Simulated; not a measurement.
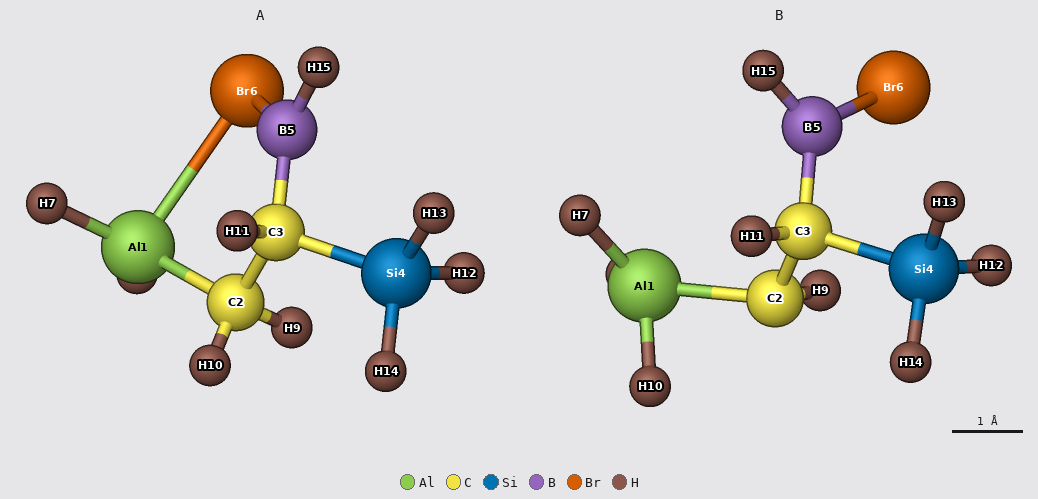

Two geometries of C$_{2}$H$_{9}$AlBBrSi, drawn at one scale. One is the start of a relaxation, the other its converged end. A ball-and-stick model, seen at a tilt.

Level of theory: UKS PBE/def2-SVP. Set-up: collinear spin; force threshold 0.02 eV/Å; at most 50 steps.

Which of the two is the end point?

Answer. Structure A is the relaxed one. The run was meant to prepare an end point of a later path (hydrogen shift) calculation, from a guessed geometry; whether the relaxed structure still is that end point isn't judged here. After 31 accepted moves (33 points after the start) the energy has fallen by 433.3 kJ/mol. The largest force component goes from 4.3 to 0.018 eV/Å. The line search rejected the trial steps at points 23, 31 of the run, counted from 0. The Br atom moves most after the best rigid fit: 1.84 Å. By element the largest moves are Br 1.84 Å, H 1.39 Å, Al 0.74 Å, C 0.34 Å, B 0.19 Å, Si 0.16 Å. Near-neighbour distances that change, for instance: Al–Br 4.594 → 2.745 Å, Al–H 1.540 → 2.630 Å, C–H 2.199 → 1.112 Å, H–Si 1.432 → 1.506 Å. New bonds form: Al–Br (4.59 → 2.74 Å), C–H (2.20 → 1.11 Å). Bonds break: Al–H (1.54 → 2.63 Å). Bond angles that change, for instance: C–B–H 117.7° → 127.6°, H–Al–H 111.9° → 120.0°, C–Si–H 105.8° → 112.4°. Among other motions, torsion angles change about B–C by about 60°, C–C by about 35°. Cost: 4.5 min on 4 threads of Arm Neoverse N1 (shared host), peak memory 0.5 GiB.
